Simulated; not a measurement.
## Ac$_{2}$O$_{3}$: single-point calculation

System: Ac$_{2}$O$_{3}$ (P-3m1, 5 atoms in the cell).
Method: DFT PBE, scalar-relativistic, plane waves, PAW, no spin polarisation.

Figures and captions count atoms from 1; the log counts them from 0 in places.

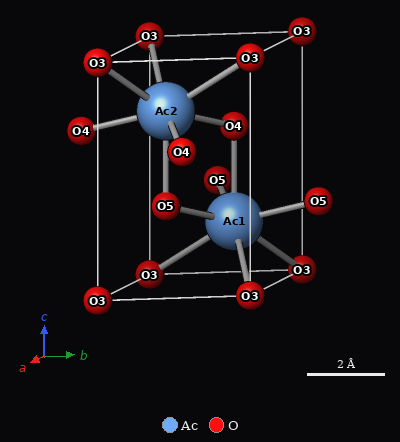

The input geometry (ball-and-stick view of the cell of the calculation, seen slightly off an axis; bonded neighbours outside the cell are drawn too; atoms are numbered from 1 in the order of the input). Near neighbours in the crystal (not all of them lie inside the picture): Ac has 7 O at 2.44 to 2.82 Å; O has 6 Ac at 2.82 Å; O has 4 Ac at 2.44 to 2.54 Å.

## Results in brief

- outcome: converged
- space group (tolerance 0.01 Å): P-3m1 (164)
- electrons treated: 60
- free energy: −33780.5519 eV
- Fermi energy: 13.775 eV
- gap on the k-point mesh: 3.59 eV
- pressure: 2.86 GPa
- largest force (length of the vector): 0.248 eV/Å
- hardware: 8 threads of Arm Neoverse V1, 24 GiB of memory available, shared host
- wall time: 1.7 s (CPU time 12 s)
- peak memory: 0.77 GiB

Spin–orbit coupling is left out, which matters for Ac.

## Input
```yaml
crystal:
  lattice:
    - [4.0677126261, 0.0, 0.0]
    - [-2.033856313, 3.5227424694, 0.0]
    - [0.0, 0.0, 6.3381119028]
  atoms:
    - { symbol: Ac, position: [0.3333333333, 0.6666666667, 0.2467] }
    - { symbol: Ac, position: [0.6666666667, 0.3333333333, 0.7533] }
    - { symbol: O, position: [0.0, 0.0, 0.0] }
    - { symbol: O, position: [0.3333333333, 0.6666666667, 0.647] }
    - { symbol: O, position: [0.6666666667, 0.3333333333, 0.353] }
basis:
  ecutwfc: 600
  ecutrho_ratio: 5
kpoints:
  mp_grid: { grid: [6, 6, 4] }
hamiltonian:
  xc: pbe
scf:
  occupations: { method: gaussian, width: 0.05 }
output:
  forces: true
  stress: true
  eigenvalues: true
```

Command:
```bash
dft run input.yaml --threads 8 --pin off --max-ram 12288MiB --backend cpu --events-out ev --progress --plain --runs-dir out
```

## What the program printed
```
Engine: dft, aarch64-unknown-linux-gnu
Pseudopotentials: kind: paw
Pseudopotential: Ac, paw, valence charge 21, recommended cutoff 590 eV (normal), Ac.paw
Pseudopotential: O, paw, valence charge 6, recommended cutoff 420 eV (normal), O.paw
Functional definition: PBE
  parameter kappa = 0.804
  parameter beta = 0.06672455060314922
  exchange = pbe_x(kappa = kappa, mu = beta*pi^2/3)
  correlation = pbe_c(beta = beta)
Crystal: 5 atoms, lattice volume = 90.822 Å³
Basis set: ecut = 600 eV, 3007 PW (Γ), exchange–correlation on 80×80×120 points (8 copies of the dense FFT grid, shifted against one another)
Bands: 36, of which v1, the nominal top of the filled ones, is band 30 counted from 1 (29 counted from 0)
Symmetry: 12 space group operations
Space group: P-3m1 (ITA 164), of the structure as read, at distance tolerance 4.5e-5 Å
k-points: 24 of 144
Non-local potential: Ac, projectors of the file, l = 0: 3, l = 1: 3, l = 2: 3, l = 3: 3
Non-local potential: O, projectors of the file, l = 0: 2, l = 1: 2, l = 2: 1
PAW form: soft (Blöchl's): semilocal exchange-correlation on the pseudo side does not see the compensation charge
PAW one-centre angular grid: Ac, 590 points (default); XC on 64 Gauss nodes
PAW one-centre angular grid: O, 110 points (default); XC on 64 Gauss nodes
Initial density: superposition of atomic densities (chi_scale 0.1, normalization cell, long waves kept (reshape's long-wave potential 0.03 eV rms))
Initial wavefunctions: pseudopotential atomic-orbital guess
Functional: x = pbe(κ = 0.804, μ = 0.2195149727645171), c = pbe(β = 0.06672455060314922)
SCF iter   1: F=—  HF=-33782.258322 eV  |F-HF|=—  |Δ(HF+E_count)|=         —  Δρ=8.52e-2  dr2=6.87e0  ethr=3.10e-3  ⟨swp⟩=15.0  Hψ=5355  notcnv=0
preconditioner: auto → Resta (q_TF=auto, 2.546 Å⁻¹)  ε∞=4.4  [insulator: Δε(μ)=2.813 eV  Ē_g=12.717 eV  σ=0.050 eV  W_gap=1.00  n_scr=22 (ndim 8)  ℏωp=23.4 eV  f_vac=0.000  D(μ)=0.00/eV (n_scr^D=0)  ε∞_Penn≈4.4]
SCF iter   2: F=—  HF=-33780.933167 eV  |F-HF|=—  |Δ(HF+E_count)|=    1.33e0  Δρ=3.77e-2  dr2=1.68e0  ethr=3.10e-3  ⟨swp⟩=4.5  Hψ=2060  notcnv=0  defer=37
SCF iter   3: F=—  HF=-33780.633862 eV  |F-HF|=—  |Δ(HF+E_count)|=   2.99e-1  Δρ=1.89e-2  dr2=4.86e-1  ethr=2.80e-3  ⟨swp⟩=2.4  Hψ=1341  notcnv=0  defer=37
SCF iter   4: F=—  HF=-33780.567229 eV  |F-HF|=—  |Δ(HF+E_count)|=   6.66e-2  Δρ=1.23e-2  dr2=1.55e-1  ethr=8.10e-4  ⟨swp⟩=4.4  Hψ=1720  notcnv=0  defer=37
SCF iter   5: F=—  HF=-33780.543936 eV  |F-HF|=—  |Δ(HF+E_count)|=   2.33e-2  Δρ=2.95e-3  dr2=1.33e-2  ethr=2.59e-4  ⟨swp⟩=3.6  Hψ=1392  notcnv=0  defer=37
SCF iter   6: F=—  HF=-33780.550074 eV  |F-HF|=—  |Δ(HF+E_count)|=   6.14e-3  Δρ=9.60e-4  dr2=1.15e-3  ethr=2.21e-5  ⟨swp⟩=2.0  Hψ=1326  notcnv=0  defer=15
automatic band count: iteration 6 solves 35 bands in place of 36: the levels show a gap, and the empty bands left out lie too high to hold charge; the band table lists the bands solved (type scf.n_extra_bands for more)
SCF iter   7: F=—  HF=-33780.551830 eV  |F-HF|=—  |Δ(HF+E_count)|=   1.76e-3  Δρ=1.95e-4  dr2=4.48e-5  ethr=1.92e-6  ⟨swp⟩=2.0  Hψ=1300  notcnv=0  defer=15
SCF iter   8: F=—  HF=-33780.551939 eV  |F-HF|=—  |Δ(HF+E_count)|=   1.09e-4  Δρ=5.54e-5  dr2=2.53e-6  ethr=7.46e-8  ⟨swp⟩=2.0  Hψ=1268  notcnv=0  defer=15
SCF iter   9: F=—  HF=-33780.551943 eV  |F-HF|=—  |Δ(HF+E_count)|=   4.49e-6  Δρ=1.49e-5  dr2=2.33e-7  ethr=4.21e-9  ⟨swp⟩=2.5  Hψ=1443  notcnv=0  defer=15
SCF iter  10: F=-33780.551944 eV  HF=-33780.551944 eV  |F-HF|=2.34e-9  |Δ(HF+E_count)|=   1.35e-7  Δρ=5.19e-6  dr2=1.56e-8  ethr=1.67e-10  ⟨swp⟩=13.0  Hψ=4999  notcnv=0
SCF 1 converged in 10 iterations: F = -33780.551944 eV  dr2 = 1.56e-8
  greatest PAW one-centre occupation: 0.994 electrons in one spin orbital (limit 2), on the Ac atom at site 1 (counted from 0), in its partial waves of l = 2
```

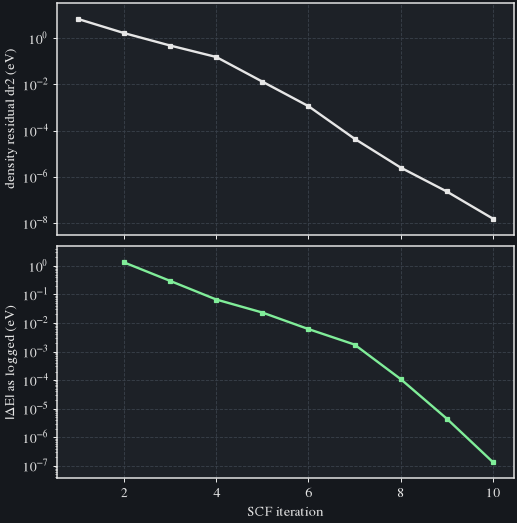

Convergence of the self-consistent field: density residual dr2 and size of the energy change against the SCF iteration. The residual falls at every step.

```
SCF converged after 10 iterations
Free energy (F): -33780.551944 eV
Harris-Foulkes:  -33780.551944 eV  (|F-HF|=2.34e-9)
Internal energy: -33780.551944 eV  (E = F + TS)
E sigma→0 (E₀):  -33780.551944 eV
Fermi energy:    13.774861 eV
--- Per-component energies (eV) ---
  E_band       = -1087.227894
  E_kinetic    = 1326.841308
  E_local      = -7018.148272  (includes V_loc(G=0)·N_el)
  E_nonlocal   = 1407.483572
  E_hartree    = 2455.988723
  E_xc         = -1463.029764
  E_vxc        = -735.007345  (∫ρ·V_xc dr)
  E_paw        = -23775.587865  (= ΣΔE_a)
  E_vpaw       = -980.380724  (= ΣTr[D̂ρ^β])
  E_aug_tail   = 0.001842  (compensation charges beyond the density's cutoff)
  E_ewald      = -6714.101488
  E_smearing   = -0.000000  (= −TS)
  E_closure    = 0.000000  (closes the sum)
  Σ components = -33780.551944   (vs F -33780.551944, Δ=0.00e0)
--- Forces (eV/Å), atoms counted from 1 ---
  atom   1  Ac    -0.00000000     0.00000000    -0.24777170
  atom   2  Ac     0.00000000    -0.00000000     0.24777170
  atom   3  O      0.00000000     0.00000000     0.00000000
  atom   4  O     -0.00000000     0.00000000    -0.19659769
  atom   5  O      0.00000000    -0.00000000     0.19659769
  max |Σ_I F_I| component: 2.78e-17 eV/Å
--- Stress (GPa, compression-positive) ---
        3.247856       0.000000       0.000000
        0.000000       3.247856      -0.000000
        0.000000      -0.000000       2.078184
  P = ⅓ Tr σ = 2.8580 GPa (28.580 kbar)
--- Band table (eV; the first three rows and the last of 24) ---
  k-point 0: bands = ["-59.0249", "-59.0248", "-59.0224", "-59.0224", "-59.0221", "-59.0221", "-58.9998", "-58.9998", "-58.9998", "-58.9998", "-20.1094", "-19.9602", "-4.6459", "-3.8235", "-3.2499", "0.2239", "0.2239", "0.5062", "0.5062", "0.6286", "0.6736", "9.6834", "9.6834", "9.9376", "9.9376", "10.0919", "10.1356", "11.5347", "11.5347", "11.7075", "15.5682", "17.1630", "17.1630", "17.3544", "18.7181"]
  k-point 1: bands = ["-59.0248", "-59.0248", "-59.0224", "-59.0224", "-59.0222", "-59.0222", "-58.9998", "-58.9998", "-58.9998", "-58.9998", "-20.0881", "-19.9823", "-4.6135", "-3.8253", "-3.2892", "0.2592", "0.2592", "0.4694", "0.4694", "0.5113", "0.8261", "9.5351", "9.5351", "9.7366", "10.0535", "10.0535", "10.5099", "11.3599", "11.5995", "11.5995", "16.1521", "17.3242", "17.3242", "17.5383", "18.5008"]
  k-point 2: bands = ["-59.0248", "-59.0248", "-59.0223", "-59.0223", "-59.0222", "-59.0222", "-58.9998", "-58.9998", "-58.9998", "-58.9998", "-20.0412", "-20.0300", "-4.5778", "-3.8330", "-3.3254", "0.3168", "0.3168", "0.4101", "0.4101", "0.4666", "0.9048", "9.4409", "9.4409", "9.6348", "10.1130", "10.1130", "10.6668", "11.0057", "11.6681", "11.6681", "16.9961", "17.5190", "17.5190", "17.5970", "18.1038"]
  k-point 23: bands = ["-59.0247", "-59.0247", "-59.0224", "-59.0223", "-59.0223", "-59.0223", "-58.9997", "-58.9997", "-58.9997", "-58.9997", "-19.9462", "-19.9462", "-4.9795", "-4.9795", "-3.4273", "-0.5013", "0.1745", "0.1745", "0.3114", "1.3377", "1.3377", "9.6402", "9.6402", "10.4530", "10.5161", "10.5161", "11.6919", "11.7414", "11.7414", "11.7508", "16.3555", "17.4578", "17.9683", "17.9683", "19.3234"]
```

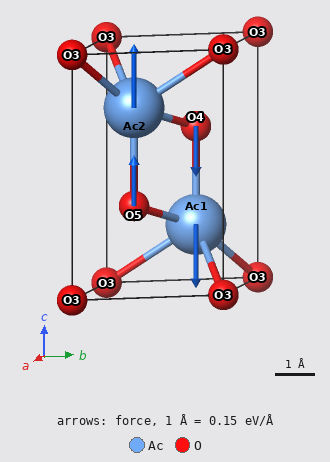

Forces on the atoms as blue arrows (ball-and-stick view of the cell of the calculation, seen slightly off an axis; atoms are numbered from 1 in the order of the input). The largest act on Ac1, Ac2 (0.25 eV/Å); O4, O5 (0.20 eV/Å). The geometry is not a stationary point of this energy.

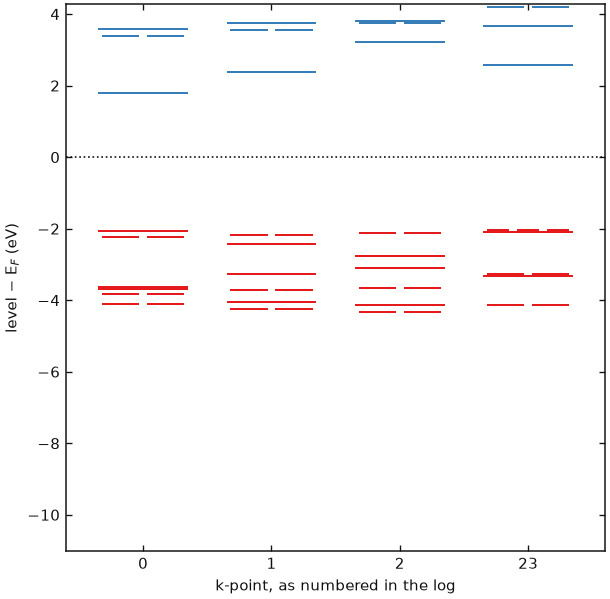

Kohn–Sham levels near the Fermi level (dotted) at the few k-points that the log prints; levels within 0.02 eV of each other stand side by side. Among these points the highest filled and lowest empty levels are 3.82 eV apart; the gap on the full mesh, 3.59 eV, has an edge at a point that isn't printed.
